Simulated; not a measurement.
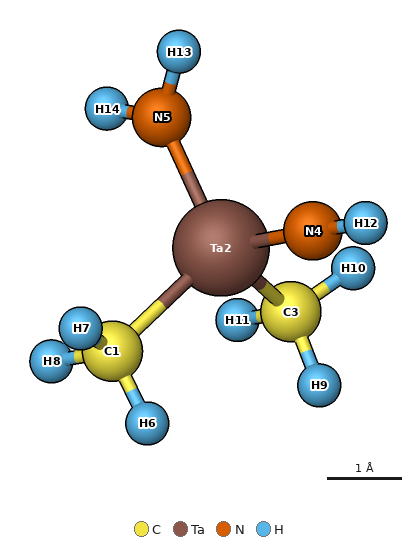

*The structure as given in the input (ball-and-stick view, seen at a tilt; atoms are numbered from 1 in the order of the input). Sticks mark near contacts.*

Bond lengths as drawn: C–H 1.09 to 1.10 Å, C–Ta 2.17 Å, H–N 1.01 Å and N–Ta 1.76 to 1.98 Å.

# Run report: C2H9N2Ta (charge +1), single-point calculation

The run: single-point calculation of C2H9N2Ta, charge +1, multiplicity 2. Method and program: UKS B3LYP-d3bj/def2-SVPD.

The geometry comes from this level: PBE0-D4/def2-TZVP.

Input file
```yaml
crystal:
  periodic: [false, false, false]
  atoms:
    - {symbol: C, position_ang: [-1.948970, -0.244099, -0.396692]}
    - {symbol: Ta, position_ang: [0.108505, 0.332616, 0.004891]}
    - {symbol: C, position_ang: [1.085489, -1.249833, 1.131196]}
    - {symbol: N, position_ang: [0.083780, 1.782835, 1.009727]}
    - {symbol: N, position_ang: [1.088479, 0.758700, -1.661114]}
    - {symbol: H, position_ang: [-2.441872, -0.521584, 0.543408]}
    - {symbol: H, position_ang: [-2.544161, 0.553454, -0.849762]}
    - {symbol: H, position_ang: [-1.989061, -1.115232, -1.064258]}
    - {symbol: H, position_ang: [0.484387, -1.493977, 2.016022]}
    - {symbol: H, position_ang: [2.084617, -0.980458, 1.484420]}
    - {symbol: H, position_ang: [1.176201, -2.162639, 0.527337]}
    - {symbol: H, position_ang: [0.057234, 2.596271, 1.600417]}
    - {symbol: H, position_ang: [1.509554, 1.637107, -1.920796]}
    - {symbol: H, position_ang: [1.232817, 0.077539, -2.395994]}
basis:
  gaussian: {orbitals: def2-SVPD}
total_charge: 1
magnetization: {spin_polarized: true, initial_magnetization: 1}
hamiltonian: {xc: {name: B3LYP}, dispersion: d3bj}
scf: {max_iter: 3}
```

Hardware: 4 threads of Arm Neoverse V2, 23 GiB of memory available, shared host.

Command:
```bash
dft run in.yaml --threads 4 --pin off --events-out ev --progress --plain --max-ram 11315MiB
```

Output
```
Error: invalid value for `basis.gaussian`: such a run doesn't read scf.max_iter; remove what it names
```

Outcome

- outcome: refused by the program

This input holds a deliberate fault: key. The program refused the input: “invalid value for `basis.gaussian`: such a run doesn't read scf.max_iter; remove what it names”

The run behind this (14 atoms in its input) lasted 0.05 s of wall time on 4 threads of Arm Neoverse V2. The machine was shared, so the time is rough. The program was a development build.
